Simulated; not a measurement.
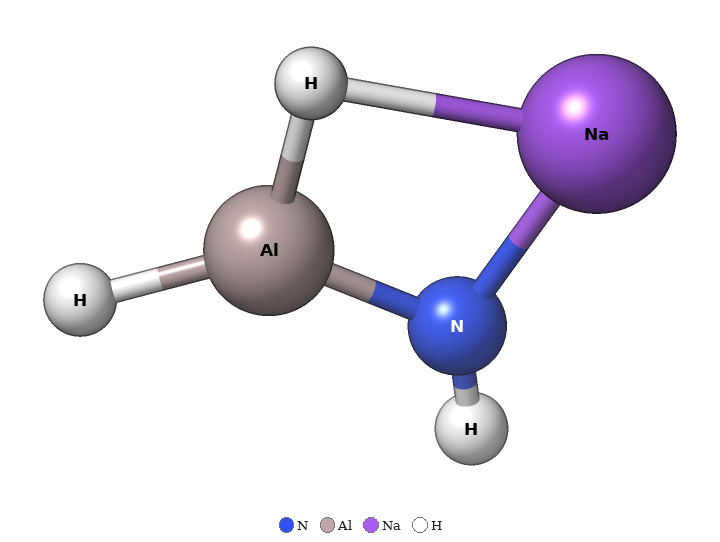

Computed geometry: PBE0-D4/def2-TZVP optimisation. No frequency run is at hand to confirm it as a minimum. Properties computed with RKS PBE0-D4/def2-TZVP.

Computed properties:

The species is AlH3NNa.
- dipole moment: 6.10 D

Time and hardware: the PBE0-D4/def2-TZVP run behind this (6 atoms in its input) took 18 s of wall time on 2 threads of Arm Neoverse V1. The host was shared with other jobs. The program was a development build.
